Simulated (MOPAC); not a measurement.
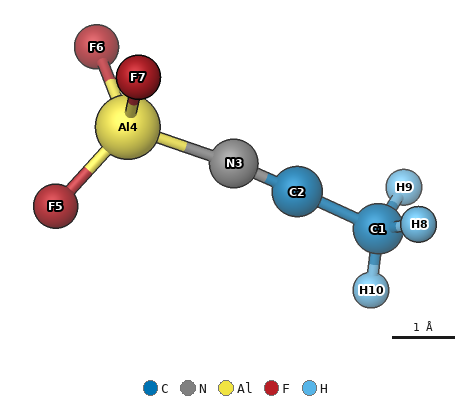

*The structure (ball-and-stick view, seen at a tilt; atoms are numbered from 1 in the order of the input). Sticks mark near contacts.*

C$_{2}$H$_{3}$AlF$_{3}$N (charge −1): property calculation (part 1 of 3)

System: C$_{2}$H$_{3}$AlF$_{3}$N, charge −1, multiplicity 2.
Method: PM7-, unrestricted, COSMO solvent dichloromethane (MOPAC 23.2.5).

The geometry is that of the parent species in another charge or spin state. The geometry: force field.

Input file (input.mop)
```
UHF SUPER DOUBLET 1SCF LOCALIZE VECTORS CHARGE=-1 EPS=8.93 PM7- AUX(PRECISION=6) THREADS=1
C2H3AlF3N charge -1

C  -0.13940 1 -1.27400 1  1.91460 1
C  -0.07550 1 -0.44460 1  0.67460 1
N  -0.01280 1  0.18260 1 -0.30910 1
Al  0.24220 1  1.19670 1 -1.86540 1
F   1.90630 1  1.32970 1 -2.33320 1
F  -0.52700 1  2.84090 1 -1.59190 1
F  -0.70380 1  0.36640 1 -3.18460 1
H  -0.59520 1 -2.20020 1  1.66070 1
H  -0.83270 1 -0.67630 1  2.66790 1
H   0.82110 1 -1.37230 1  2.36930 1
```

File mol.xyz
```
10
C2H3AlF3N charge -1
C     -0.139400    -1.274000     1.914600
C     -0.075500    -0.444600     0.674600
N     -0.012800     0.182600    -0.309100
Al     0.242200     1.196700    -1.865400
F      1.906300     1.329700    -2.333200
F     -0.527000     2.840900    -1.591900
F     -0.703800     0.366400    -3.184600
H     -0.595200    -2.200200     1.660700
H     -0.832700    -0.676300     2.667900
H      0.821100    -1.372300     2.369300
```

Run as:
```bash
obabel mol.xyz -omop -xk "UHF SUPER DOUBLET 1SCF LOCALIZE VECTORS CHARGE=-1 EPS=8.93 PM7- AUX(PRECISION=6) THREADS=1" -O input.mop
mopac input.mop
```

Output
```
MOPAC v23.2.5
PM7- CALCULATION RESULTS

 *  PM7        - The PM7 Hamiltonian to be used
 *  DOUBLET    - SPIN STATE DEFINED AS A DOUBLET
 *  UHF        - UNRESTRICTED HARTREE-FOCK CALCULATION
 *
 *
 *
 *                 CHARGE ON SYSTEM = -1
 *
 *
 *
 *  EPS=8.93   - USE COSMO IMPLICIT SOLVATION MODEL
 *  1SCF       - DO 1 SCF AND THEN STOP
 *  THREADS=1  - MULTI-THREADING NOT USED
 *  AUX        - OUTPUT AUXILIARY INFORMATION
 *  VECTORS    - FINAL EIGENVECTORS TO BE PRINTED
 *  SUPER      - PRINT SUPERDELOCALIZABILITIES
 *  LOCALIZE   - LOCALIZED ORBITALS TO BE PRINTED
UHF SUPER DOUBLET 1SCF LOCALIZE VECTORS CHARGE=-1 EPS=8.93 PM7- AUX(PRECISION=6) THREADS=1
 C2H3AlF3N charge -1

   ATOM   CHEMICAL          X               Y               Z
  NUMBER   SYMBOL      (ANGSTROMS)     (ANGSTROMS)     (ANGSTROMS)

     1       C         -0.13940000  *  -1.27400000  *   1.91460000  *
     2       C         -0.07550000  *  -0.44460000  *   0.67460000  *
     3       N         -0.01280000  *   0.18260000  *  -0.30910000  *
     4      Al          0.24220000  *   1.19670000  *  -1.86540000  *
     5       F          1.90630000  *   1.32970000  *  -2.33320000  *
     6       F         -0.52700000  *   2.84090000  *  -1.59190000  *
     7       F         -0.70380000  *   0.36640000  *  -3.18460000  *
     8       H         -0.59520000  *  -2.20020000  *   1.66070000  *
     9       H         -0.83270000  *  -0.67630000  *   2.66790000  *
    10       H          0.82110000  *  -1.37230000  *   2.36930000  *

          CARTESIAN COORDINATES

    NO.       ATOM           X           Y           Z

     1         C         -0.1394     -1.2740      1.9146
     2         C         -0.0755     -0.4446      0.6746
     3         N         -0.0128      0.1826     -0.3091
     4        Al          0.2422      1.1967     -1.8654
     5         F          1.9063      1.3297     -2.3332
     6         F         -0.5270      2.8409     -1.5919
     7         F         -0.7038      0.3664     -3.1846
     8         H         -0.5952     -2.2002      1.6607
     9         H         -0.8327     -0.6763      2.6679
    10         H          0.8211     -1.3723      2.3693

           Empirical Formula: C2 H3 N Al F3  =    10 atoms

      MOLECULAR POINT GROUP   :   C1

 DOUBLET STATE CALCULATION

          UHF CALCULATION, NO. OF ALPHA ELECTRONS =   21
                           NO. OF BETA  ELECTRONS =   20

 -------------------------------------------------------------------------------
 UHF SUPER DOUBLET 1SCF LOCALIZE VECTORS CHARGE=-1 EPS=8.93 PM7- AUX(PRECISION=6) THREADS=1
 C2H3AlF3N charge -1

     1SCF WAS SPECIFIED, SO BFGS WAS NOT USED
     SCF FIELD WAS ACHIEVED

                              PM7- CALCULATION

          FINAL HEAT OF FORMATION =       -365.93912 KCAL/MOL =   -1531.08929 KJ/MOL
          VAN DER WAALS AREA      =        149.91 SQUARE ANGSTROMS

          DIELECTRIC ENERGY       =         -2.38497 EV
          COSMO AREA              =        149.91 SQUARE ANGSTROMS
          COSMO VOLUME            =        132.71 CUBIC ANGSTROMS

          IONIZATION POTENTIAL    =          6.172937 EV
          ALPHA SOMO LUMO (EV)    =         -6.173  1.669
          BETA  SOMO LUMO (EV)    =        -11.204  1.951
          NO. OF ALPHA ELECTRONS  =         21
          NO. OF BETA  ELECTRONS  =         20
          MOLECULAR WEIGHT        =        125.0291         POINT GROUP:  C1

          MOLECULAR DIMENSIONS (Angstroms)

            Atom       Atom       Distance
            H     9    F     5     6.04460
            H    10    F     6     4.32869
            F     7    F     6     2.61943

          SCF CALCULATIONS        =          2

          WALL-CLOCK TIME         =      0.047 SECONDS
          COMPUTATION TIME        =      0.043 SECONDS

   ATOM   CHEMICAL          X               Y               Z
  NUMBER   SYMBOL      (ANGSTROMS)     (ANGSTROMS)     (ANGSTROMS)

     1       C         -0.13940000  *  -1.27400000  *   1.91460000  *
     2       C         -0.07550000  *  -0.44460000  *   0.67460000  *
     3       N         -0.01280000  *   0.18260000  *  -0.30910000  *
     4      Al          0.24220000  *   1.19670000  *  -1.86540000  *
     5       F          1.90630000  *   1.32970000  *  -2.33320000  *
     6       F         -0.52700000  *   2.84090000  *  -1.59190000  *
     7       F         -0.70380000  *   0.36640000  *  -3.18460000  *
     8       H         -0.59520000  *  -2.20020000  *   1.66070000  *
     9       H         -0.83270000  *  -0.67630000  *   2.66790000  *
    10       H          0.82110000  *  -1.37230000  *   2.36930000  *

                             CARTESIAN COORDINATES

   1    C       -0.139400000    -1.274000000     1.914600000
   2    C       -0.075500000    -0.444600000     0.674600000
   3    N       -0.012800000     0.182600000    -0.309100000
   4   Al        0.242200000     1.196700000    -1.865400000
   5    F        1.906300000     1.329700000    -2.333200000
   6    F       -0.527000000     2.840900000    -1.591900000
   7    F       -0.703800000     0.366400000    -3.184600000
   8    H       -0.595200000    -2.200200000     1.660700000
   9    H       -0.832700000    -0.676300000     2.667900000
  10    H        0.821100000    -1.372300000     2.369300000

           Empirical Formula: C2 H3 N Al F3  =    10 atoms

      MOLECULAR POINT GROUP   :   C1

          ALPHA EIGENVECTORS

   Root No.      13        14        15        16        17        18        19        20

                13 A      14 A      15 A      16 A      17 A      18 A      19 A      20 A

               -14.270   -14.024   -13.639   -13.459   -13.409   -12.921   -12.252   -11.675

  S   C    1    0.0362   -0.0011   -0.0084   -0.0036   -0.0109   -0.0004    0.0038   -0.0083
  Px  C    1   -0.2846   -0.0562    0.3118   -0.0623    0.1347    0.0009   -0.3265    0.2282
  Py  C    1    0.0450    0.0221    0.1080    0.0976   -0.2425   -0.0157   -0.1382   -0.2840
  Pz  C    1    0.3378   -0.0423    0.0052   -0.1341   -0.2116   -0.0108   -0.0668   -0.2163
  S   C    2   -0.1116    0.0183    0.0250    0.0160    0.0165    0.0004   -0.0121    0.0152
  Px  C    2   -0.2195   -0.0129    0.0094    0.0193    0.0753    0.0049    0.3581   -0.1921
  Py  C    2    0.2805   -0.0110   -0.0879   -0.0867   -0.0423    0.0054    0.1974    0.2891
  Pz  C    2   -0.0833    0.0325    0.0202    0.1474    0.0203    0.0034    0.1016    0.2075
  S   N    3   -0.0109    0.0099    0.0184    0.0930    0.0049   -0.0007   -0.0211    0.0076
  Px  N    3   -0.2052    0.0147   -0.1450    0.0809    0.0454    0.0056    0.5002   -0.3019
  Py  N    3    0.0959    0.0311   -0.0886    0.1084    0.0905    0.0126    0.2177    0.4801
  Pz  N    3    0.2151   -0.0181   -0.1251   -0.1516    0.0313    0.0093    0.2195    0.2595
  S  Al    4    0.0169   -0.0077    0.0737    0.2901    0.0360   -0.0011    0.0092   -0.0018
  Px Al    4   -0.1245   -0.0956   -0.1744    0.0024   -0.0474   -0.0020    0.0682   -0.0456
  Py Al    4    0.0774    0.0866   -0.0658    0.0347    0.0872    0.0165    0.0269    0.0627
  Pz Al    4    0.0622   -0.1176   -0.0221   -0.0509    0.0715    0.0110    0.0285    0.0420
  x2 Al    4    0.0761    0.0669    0.0110   -0.0338    0.0567    0.0084    0.0046    0.0437
  xz Al    4    0.0502    0.0366   -0.0601    0.0390   -0.0160    0.0089    0.0487   -0.0347
  z2 Al    4   -0.0529    0.0403   -0.0889    0.0055    0.0693    0.0026    0.0347    0.0539
  yz Al    4    0.0853   -0.1408    0.0035    0.0270    0.0502   -0.0015    0.0122    0.0338
  xy Al    4   -0.0249   -0.0438    0.0348   -0.0153    0.0034    0.0113   -0.0286    0.0195
  S   F    5    0.0144    0.0079    0.0086   -0.0271    0.0024    0.0001   -0.0048    0.0033
  Px  F    5    0.1541   -0.0202   -0.1335   -0.3166   -0.0557   -0.0451   -0.0996    0.0461
  Py  F    5   -0.0595    0.1248    0.0448   -0.0548    0.2980   -0.3489    0.1052   -0.0996
  Pz  F    5    0.3728   -0.1961   -0.2912    0.1583   -0.0207   -0.2317   -0.2162    0.0814
  S   F    6   -0.0345   -0.0058   -0.0154   -0.0447   -0.0143   -0.0005   -0.0004   -0.0056
  Px  F    6   -0.1195   -0.3474   -0.2504    0.3841   -0.1839    0.5310   -0.0819    0.0717
  Py  F    6   -0.3344   -0.0454   -0.3033   -0.3756   -0.2864    0.2452   -0.0441    0.0821
  Pz  F    6    0.1290   -0.5601   -0.0355   -0.1903    0.6309    0.2118   -0.0566   -0.2571
  S   F    7   -0.0136   -0.0055   -0.0263   -0.0464   -0.0001    0.0009    0.0048    0.0025
  Px  F    7   -0.1884   -0.2715   -0.2598    0.4167   -0.0212   -0.5272   -0.1318    0.0168
  Py  F    7    0.1527    0.5705   -0.2119    0.3012    0.3592    0.3531   -0.2407   -0.1180
  Pz  F    7    0.2269   -0.1963    0.5796    0.2561   -0.1259    0.1767    0.2688    0.0611
  S   H    8    0.0245    0.0095   -0.1695   -0.0234    0.1401    0.0115    0.2153    0.1499
  S   H    9    0.2968    0.0111   -0.0935   -0.0036   -0.2434   -0.0112    0.0639   -0.3226
  S   H   10   -0.0582   -0.0508    0.1907   -0.0927    0.0318   -0.0020   -0.2397    0.1057

   Root No.      21        22        23        24        25        26        27        28

                21 A      22 A      23 A      24 A      25 A      26 A      27 A      28 A

                -6.173     1.669     3.360     3.844     3.972     4.147     4.760     5.514

  S   C    1    0.0093   -0.0043   -0.1422   -0.0110   -0.1110    0.0220    0.1080   -0.1795
  Px  C    1   -0.0745    0.0057   -0.0310    0.0019   -0.0416   -0.0195    0.0791    0.3820
  Py  C    1   -0.0158   -0.0308   -0.2039   -0.0161   -0.1815    0.0495    0.2287   -0.4139
  Pz  C    1   -0.0336    0.0043    0.3078    0.0391    0.2906   -0.0185   -0.4167   -0.2346
  S   C    2   -0.0164    0.0197    0.3564    0.0182    0.2792   -0.0311   -0.2921    0.0963
  Px  C    2    0.7001   -0.2955    0.0300    0.0458   -0.0239   -0.1162   -0.0062   -0.0658
  Py  C    2    0.2422    0.5693   -0.0400    0.0540   -0.0707    0.2055    0.2157    0.0810
  Pz  C    2    0.1962    0.3609    0.0425    0.0732    0.1352    0.1014   -0.2898    0.0660
  S   N    3    0.0186   -0.0077   -0.2522   -0.0067   -0.0544    0.0139   -0.1572   -0.0108
  Px  N    3   -0.5092    0.1881   -0.0392   -0.1934    0.0793    0.1843    0.0099    0.0377
  Py  N    3   -0.1729   -0.3682    0.0057   -0.1443    0.0193   -0.2537   -0.1063   -0.0123
  Pz  N    3   -0.1486   -0.2242   -0.0156   -0.0856   -0.0485   -0.1535    0.1391   -0.0954
  S  Al    4   -0.0305    0.0167    0.0516    0.2809    0.6648   -0.1956    0.5415   -0.0574
  Px Al    4   -0.1801    0.1580   -0.0810    0.6853   -0.2813   -0.4508   -0.1631   -0.0062
  Py Al    4   -0.0424   -0.3305   -0.3934    0.4189    0.1951    0.5648   -0.1762    0.0672
  Pz Al    4   -0.0815   -0.1739    0.6478    0.2813   -0.2997    0.3560    0.2530   -0.0265
  x2 Al    4    0.0052   -0.0845    0.0303   -0.0506   -0.0014    0.0459    0.0264   -0.0114
  xz Al    4   -0.0969    0.0373    0.0091    0.0650   -0.0155    0.0336    0.0210    0.0015
  z2 Al    4   -0.0698   -0.0899   -0.0499    0.0259    0.0246   -0.0243   -0.0545    0.0071
  yz Al    4   -0.0069   -0.0541    0.0743    0.0325   -0.0647   -0.0292    0.0655   -0.0310
  xy Al    4    0.0599   -0.0396   -0.0056    0.0471    0.0052    0.0542   -0.0164    0.0068
  S   F    5    0.0136   -0.0206    0.0344   -0.1099   -0.0323    0.0878   -0.0159    0.0060
  Px  F    5    0.0066    0.0268   -0.0882    0.1642    0.0852   -0.1502    0.0227   -0.0089
  Py  F    5   -0.0279    0.0668    0.0638   -0.0580   -0.0333   -0.1166    0.0364   -0.0146
  Pz  F    5    0.0669   -0.0039   -0.0879   -0.1257    0.0422   -0.0097   -0.0531    0.0084
  S   F    6   -0.0014    0.0418    0.0240   -0.0393   -0.0853   -0.0826   -0.0411   -0.0023
  Px  F    6    0.0280    0.0224    0.0461   -0.1473   -0.0505   -0.0465   -0.0112   -0.0053
  Py  F    6    0.0159   -0.0819   -0.0094    0.0246    0.1578    0.1467    0.1000   -0.0015
  Pz  F    6    0.0088    0.0395   -0.1110   -0.0234    0.0805    0.0017   -0.0269    0.0110
  S   F    7   -0.0149   -0.0226    0.0271    0.0733   -0.0887    0.0534   -0.0459    0.0077
  Px  F    7    0.0175   -0.0534    0.0580    0.0235   -0.0735    0.1485   -0.0250    0.0107
  Py  F    7    0.0203    0.0297    0.1006    0.0544   -0.1318   -0.0138   -0.0155   -0.0021
  Pz  F    7   -0.0643   -0.0373   -0.0374    0.1239   -0.1094    0.0449   -0.1073    0.0161
  S   H    8    0.0886    0.0801   -0.0239    0.0177   -0.0355    0.0463    0.0755   -0.1472
  S   H    9    0.0326   -0.1430   -0.0236   -0.0188   -0.0631   -0.0883    0.1447    0.7015
  S   H   10   -0.1162    0.0356   -0.0202   -0.0186   -0.0189    0.0310    0.0518   -0.1890

           BETA EIGENVECTORS

   Root No.      13        14        15        16        17        18        19        20

                13 A      14 A      15 A      16 A      17 A      18 A      19 A      20 A

               -14.155   -14.022   -13.555   -13.423   -13.384   -12.921   -11.521   -11.204
```
